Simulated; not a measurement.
**CH4AlFO: geometry relaxation (part 2 of 2)**

CH4AlFO; RKS PBE0-D4/def2-TZVP.

Geometry of the input (Å):
```
Al -0.3039  -0.4281  -0.4042
C  0.4307  -0.4577  1.3807
F  -1.9423  -0.4861  -0.6465
O  0.7138  -0.5259  -1.7533
H  1.4476  -0.0583  1.3970
H  -0.1804  0.1222  2.0767
H  0.4763  -1.4804  1.7666
H  0.3959  -0.5801  -2.6526
```

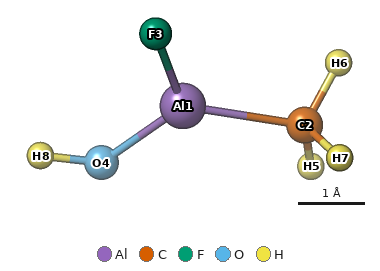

**Figure 1.** The geometry at step 15 of the log (ball-and-stick view, seen at a tilt; atoms are numbered from 1 in the order of the input).

**Trajectory as extended XYZ, continued**
```
8
Properties=species:S:1:pos:R:3:forces:R:3 step=6 energy=-12460.71396
Al   -0.3008   -0.4860   -0.4022    0.0047   0.0000  -0.0005
C     0.4319   -0.4608    1.3829   -0.0018  -0.0003  -0.0040
F    -1.9357   -0.4925   -0.6494   -0.0016  -0.0017   0.0036
O     0.7105   -0.5136   -1.7548   -0.0018   0.0003  -0.0011
H     1.4543   -0.0771    1.3851    0.0006  -0.0015   0.0005
H    -0.1732    0.1496    2.0572   -0.0001   0.0013  -0.0010
H     0.4591   -1.4717    1.8009   -0.0017   0.0006   0.0011
H     0.3916   -0.5423   -2.6553    0.0018   0.0013   0.0014
8
Properties=species:S:1:pos:R:3:forces:R:3 step=7 energy=-12460.71294 accepted=F
Al   -0.3031   -0.5015   -0.4019   -0.0143   0.0042  -0.0257
C     0.4337   -0.4602    1.3833    0.0178  -0.0039   0.1271
F    -1.9368   -0.5984   -0.6507    0.0530   0.0011   0.0219
O     0.7068   -0.4524   -1.7562   -0.0184  -0.0093  -0.0020
H     1.4891   -0.1633    1.3687   -0.1474  -0.0493   0.0110
H    -0.1166    0.2334    2.0331    0.0904  -0.1194  -0.1098
H     0.3689   -1.4549    1.8474    0.0179   0.1679  -0.0621
H     0.3956   -0.4972   -2.6592    0.0009   0.0087   0.0395
8
Properties=species:S:1:pos:R:3:forces:R:3 step=8 energy=-12460.71411
Al   -0.3012   -0.4907   -0.4020    0.0031   0.0014  -0.0025
C     0.4325   -0.4607    1.3831   -0.0138   0.0087  -0.0398
F    -1.9361   -0.5233   -0.6489    0.0057  -0.0016   0.0070
O     0.7097   -0.4963   -1.7553   -0.0032  -0.0014  -0.0059
H     1.4632   -0.1026    1.3810    0.0289   0.0068  -0.0031
H    -0.1560    0.1730    2.0490   -0.0212   0.0195   0.0155
H     0.4328   -1.4651    1.8140   -0.0013  -0.0363   0.0167
H     0.3927   -0.5287   -2.6566    0.0018   0.0029   0.0121
8
Properties=species:S:1:pos:R:3:forces:R:3 step=9 energy=-12460.71401 accepted=F
Al   -0.3007   -0.5071   -0.4017   -0.0342  -0.0047  -0.0414
C     0.4343   -0.4607    1.3829    0.0031  -0.0100   0.0743
F    -1.9348   -0.6208   -0.6453    0.0701   0.0056   0.0160
O     0.7073   -0.4460   -1.7572   -0.0203  -0.0003   0.0236
H     1.4929   -0.1833    1.3670   -0.0905  -0.0277   0.0145
H    -0.1053    0.2495    2.0202    0.0608  -0.0754  -0.0648
H     0.3492   -1.4462    1.8585    0.0164   0.1110  -0.0401
H     0.3947   -0.4798   -2.6599   -0.0053   0.0016   0.0180
8
Properties=species:S:1:pos:R:3:forces:R:3 step=10 energy=-12460.71447
Al   -0.3002   -0.5018   -0.4021   -0.0041   0.0106  -0.0126
C     0.4333   -0.4612    1.3826   -0.0035  -0.0054  -0.0015
F    -1.9348   -0.5703   -0.6457    0.0156  -0.0036   0.0059
O     0.7089   -0.4730   -1.7566   -0.0046  -0.0016   0.0064
H     1.4778   -0.1424    1.3740   -0.0067  -0.0047   0.0024
H    -0.1323    0.2113    2.0325    0.0045  -0.0058  -0.0081
H     0.3918   -1.4555    1.8379    0.0013   0.0104   0.0008
H     0.3931   -0.5016   -2.6582   -0.0025   0.0001   0.0066
8
Properties=species:S:1:pos:R:3:forces:R:3 step=11 energy=-12460.71418 accepted=F
Al   -0.2997   -0.4981   -0.4024   -0.0268  -0.0619  -0.0245
C     0.4340   -0.4604    1.3822    0.0088   0.0104   0.0478
F    -1.9329   -0.6188   -0.6432    0.0487   0.0213   0.0083
O     0.7079   -0.4503   -1.7579   -0.0119   0.0181   0.0158
H     1.4909   -0.1802    1.3704   -0.0573  -0.0137   0.0103
H    -0.1083    0.2442    2.0210    0.0403  -0.0423  -0.0312
H     0.3526   -1.4467    1.8538    0.0028   0.0675  -0.0330
H     0.3930   -0.4840   -2.6595   -0.0045   0.0006   0.0064
8
Properties=species:S:1:pos:R:3:forces:R:3 step=12 energy=-12460.71460
Al   -0.2992   -0.5054   -0.4023   -0.0105   0.0086  -0.0149
C     0.4338   -0.4615    1.3823    0.0009  -0.0071   0.0111
F    -1.9334   -0.5938   -0.6440    0.0224  -0.0030   0.0051
O     0.7083   -0.4589   -1.7576   -0.0052  -0.0039   0.0099
H     1.4843   -0.1626    1.3721   -0.0164  -0.0059   0.0030
H    -0.1200    0.2291    2.0240    0.0109  -0.0123  -0.0129
H     0.3715   -1.4499    1.8487    0.0015   0.0215  -0.0054
H     0.3925   -0.4913   -2.6589   -0.0036   0.0019   0.0041
8
Properties=species:S:1:pos:R:3:forces:R:3 step=13 energy=-12460.71472
Al   -0.2982   -0.5070   -0.4026   -0.0166  -0.0133  -0.0157
C     0.4342   -0.4615    1.3820    0.0039  -0.0026   0.0188
F    -1.9315   -0.6180   -0.6424    0.0286   0.0048   0.0040
O     0.7079   -0.4492   -1.7585   -0.0064   0.0050   0.0114
H     1.4902   -0.1824    1.3713   -0.0203  -0.0045   0.0031
H    -0.1076    0.2460    2.0158    0.0144  -0.0142  -0.0124
H     0.3514   -1.4437    1.8585    0.0002   0.0253  -0.0111
H     0.3912   -0.4786   -2.6597   -0.0037  -0.0004   0.0020
8
Properties=species:S:1:pos:R:3:forces:R:3 step=14 energy=-12460.71479
Al   -0.2968   -0.5129   -0.4029   -0.0237  -0.0062  -0.0177
C     0.4346   -0.4620    1.3817    0.0082  -0.0094   0.0378
F    -1.9293   -0.6418   -0.6410    0.0352   0.0033   0.0029
O     0.7072   -0.4362   -1.7595   -0.0079   0.0020   0.0142
H     1.4963   -0.2036    1.3699   -0.0349  -0.0067   0.0039
H    -0.0945    0.2644    2.0059    0.0235  -0.0260  -0.0216
H     0.3304   -1.4367    1.8706    0.0033   0.0436  -0.0195
H     0.3896   -0.4656   -2.6603   -0.0037  -0.0004   0.0000
8
Properties=species:S:1:pos:R:3:forces:R:3 step=15 energy=-12460.71485
Al   -0.2965   -0.5139   -0.4031   -0.0167  -0.0065  -0.0141
C     0.4347   -0.4622    1.3816    0.0079  -0.0083   0.0346
F    -1.9282   -0.6488   -0.6410    0.0261   0.0028   0.0016
O     0.7069   -0.4321   -1.7597   -0.0065   0.0016   0.0121
H     1.4976   -0.2097    1.3699   -0.0298  -0.0053   0.0027
H    -0.0903    0.2692    2.0032    0.0199  -0.0225  -0.0186
H     0.3245   -1.4344    1.8737    0.0023   0.0380  -0.0179
H     0.3889   -0.4625   -2.6603   -0.0033   0.0001  -0.0005
8
Properties=species:S:1:pos:R:3:forces:R:3 step=16 energy=-12460.71502
Al   -0.2948   -0.5217   -0.4034    0.0085   0.0090   0.0001
C     0.4350   -0.4631    1.3816    0.0038  -0.0069   0.0168
F    -1.9237   -0.6751   -0.6414   -0.0081  -0.0038  -0.0023
O     0.7057   -0.4187   -1.7603   -0.0013  -0.0008   0.0017
H     1.5024   -0.2333    1.3693   -0.0087  -0.0024  -0.0011
H    -0.0739    0.2885    1.9915    0.0050  -0.0082  -0.0088
H     0.3017   -1.4243    1.8872    0.0010   0.0140  -0.0060
H     0.3853   -0.4466   -2.6602   -0.0002  -0.0008  -0.0005
8
Properties=species:S:1:pos:R:3:forces:R:3 step=17 energy=-12460.71507
Al   -0.2932   -0.5252   -0.4037    0.0212  -0.0173   0.0048
C     0.4356   -0.4636    1.3816   -0.0008   0.0062   0.0259
F    -1.9174   -0.7187   -0.6419   -0.0208   0.0034  -0.0036
O     0.7039   -0.3969   -1.7610   -0.0040   0.0067  -0.0021
H     1.5103   -0.2703    1.3683   -0.0156  -0.0034   0.0010
H    -0.0479    0.3173    1.9763    0.0132  -0.0183  -0.0119
H     0.2657   -1.4099    1.9046    0.0037   0.0228  -0.0141
H     0.3807   -0.4270   -2.6599    0.0032  -0.0002   0.0000
8
Properties=species:S:1:pos:R:3:forces:R:3 step=18 energy=-12460.71512
Al   -0.2926   -0.5297   -0.4037    0.0064   0.0049   0.0021
C     0.4357   -0.4641    1.3817    0.0010  -0.0017   0.0211
F    -1.9172   -0.7235   -0.6420   -0.0059  -0.0026  -0.0017
O     0.7035   -0.3916   -1.7609   -0.0044  -0.0032  -0.0008
H     1.5113   -0.2759    1.3680   -0.0151  -0.0033   0.0009
H    -0.0443    0.3216    1.9725    0.0104  -0.0155  -0.0118
H     0.2609   -1.4072    1.9086    0.0045   0.0197  -0.0098
H     0.3803   -0.4241   -2.6598    0.0031   0.0018   0.0000
8
Properties=species:S:1:pos:R:3:forces:R:3 step=19 energy=-12460.71514
Al   -0.2927   -0.5298   -0.4036    0.0036   0.0030  -0.0003
C     0.4357   -0.4640    1.3818    0.0006  -0.0021   0.0112
F    -1.9174   -0.7243   -0.6421   -0.0013  -0.0013  -0.0009
O     0.7035   -0.3921   -1.7608   -0.0055  -0.0017   0.0013
H     1.5111   -0.2764    1.3679   -0.0075  -0.0014   0.0001
H    -0.0437    0.3219    1.9723    0.0054  -0.0075  -0.0062
H     0.2606   -1.4066    1.9088    0.0020   0.0102  -0.0051
H     0.3805   -0.4230   -2.6598    0.0028   0.0008  -0.0002
8
Properties=species:S:1:pos:R:3:forces:R:3 step=20 energy=-12460.71515
Al   -0.2932   -0.5302   -0.4034   -0.0008  -0.0003  -0.0004
C     0.4356   -0.4642    1.3819    0.0004   0.0002  -0.0006
F    -1.9175   -0.7274   -0.6421    0.0002  -0.0003   0.0006
O     0.7026   -0.3910   -1.7605    0.0004   0.0002  -0.0004
H     1.5113   -0.2791    1.3673   -0.0002  -0.0002   0.0000
H    -0.0413    0.3237    1.9712    0.0002   0.0003  -0.0002
H     0.2585   -1.4052    1.9103   -0.0004   0.0000  -0.0002
H     0.3816   -0.4211   -2.6602    0.0002   0.0002   0.0013
8
Properties=species:S:1:pos:R:3:forces:R:3 step=21 energy=-12460.71517
Al   -0.2928   -0.5328   -0.4034   -0.0027  -0.0015  -0.0024
C     0.4357   -0.4644    1.3819   -0.0006   0.0007   0.0008
F    -1.9159   -0.7412   -0.6422    0.0035   0.0007   0.0012
O     0.7018   -0.3843   -1.7605   -0.0006   0.0009   0.0016
H     1.5134   -0.2912    1.3667   -0.0021  -0.0005   0.0007
H    -0.0326    0.3330    1.9656    0.0019  -0.0022  -0.0015
H     0.2472   -1.3998    1.9163    0.0006   0.0023  -0.0012
H     0.3808   -0.4135   -2.6601    0.0000  -0.0004   0.0009
8
Properties=species:S:1:pos:R:3:forces:R:3 step=22 energy=-12460.71517
Al   -0.2926   -0.5357   -0.4034   -0.0052  -0.0012  -0.0037
C     0.4358   -0.4647    1.3818   -0.0005   0.0001   0.0039
F    -1.9142   -0.7558   -0.6423    0.0069   0.0011   0.0015
O     0.7007   -0.3766   -1.7602   -0.0004   0.0003   0.0030
H     1.5155   -0.3041    1.3662   -0.0049  -0.0007   0.0010
H    -0.0231    0.3426    1.9596    0.0035  -0.0049  -0.0031
H     0.2354   -1.3940    1.9227    0.0015   0.0056  -0.0028
H     0.3802   -0.4061   -2.6601   -0.0008  -0.0003   0.0001
8
Properties=species:S:1:pos:R:3:forces:R:3 step=23 energy=-12460.71518
Al   -0.2926   -0.5359   -0.4035   -0.0032  -0.0002  -0.0018
C     0.4358   -0.4647    1.3818   -0.0002  -0.0002   0.0025
F    -1.9141   -0.7565   -0.6422    0.0040   0.0004   0.0008
O     0.7006   -0.3760   -1.7602    0.0002   0.0000   0.0016
H     1.5155   -0.3048    1.3662   -0.0024  -0.0004   0.0003
H    -0.0225    0.3430    1.9593    0.0016  -0.0025  -0.0017
H     0.2348   -1.3935    1.9230    0.0008   0.0030  -0.0015
H     0.3801   -0.4059   -2.6600   -0.0007  -0.0001  -0.0001
```

**Key numbers**

- outcome: converged
- total energy: −12460.7152 eV
- mean-field energy: −12460.6202 eV
- dispersion energy: −0.0950 eV
- SCF solution under orbital rotations: stable
- largest force (length of the vector) at the end: 0.004 eV/Å
- dipole moment: 0.62 D
- wall time: 34 s (CPU time 2.1 min)
- peak memory: 0.45 GiB
